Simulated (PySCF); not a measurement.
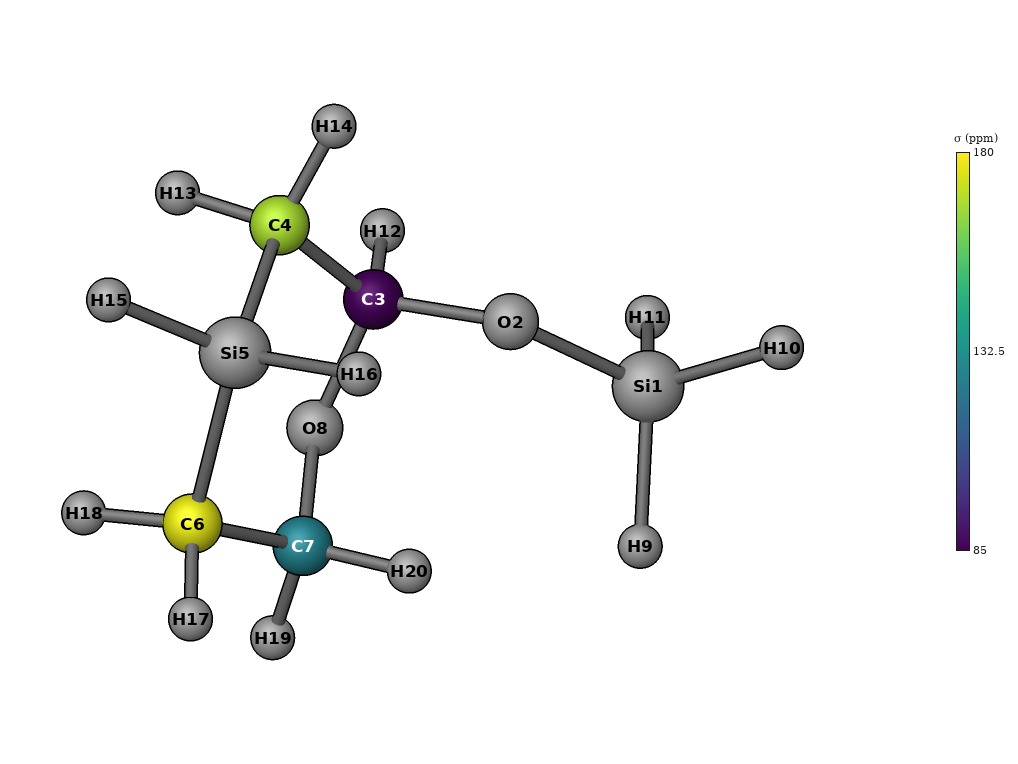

Atoms are coloured by their isotropic NMR shieldings (C only, the others grey). The geometry was computed by an optimisation with PBE0-D3(BJ)/def2-SVP. No frequency run is at hand to confirm it as a minimum. Method: GIAO PBE0/pcSseg-1 NMR shielding, non-relativistic, IEF-PCM chloroform (PySCF 2.14.0).

Which C atom is the most shielded (lowest chemical shift)?

C6 (175.7 ppm).

Which C atom is the least shielded (highest chemical shift)?

C3 (86.5 ppm).

How wide is the range of C shifts?

89.2 ppm.

List the isotropic NMR shieldings of the C atoms.

```json
{"atom": "C3", "σ (ppm)": "86.5"}
{"atom": "C4", "σ (ppm)": "168.0"}
{"atom": "C6", "σ (ppm)": "175.7"}
{"atom": "C7", "σ (ppm)": "126.9"}
```

Cost: the PBE0/pcSseg-1 NMR shielding run behind this (20 atoms in its input) needed 76 s of wall time on one thread of Arm Neoverse N1, with a peak memory of 1.1 GiB. The host was shared with other jobs, which can slow a run.
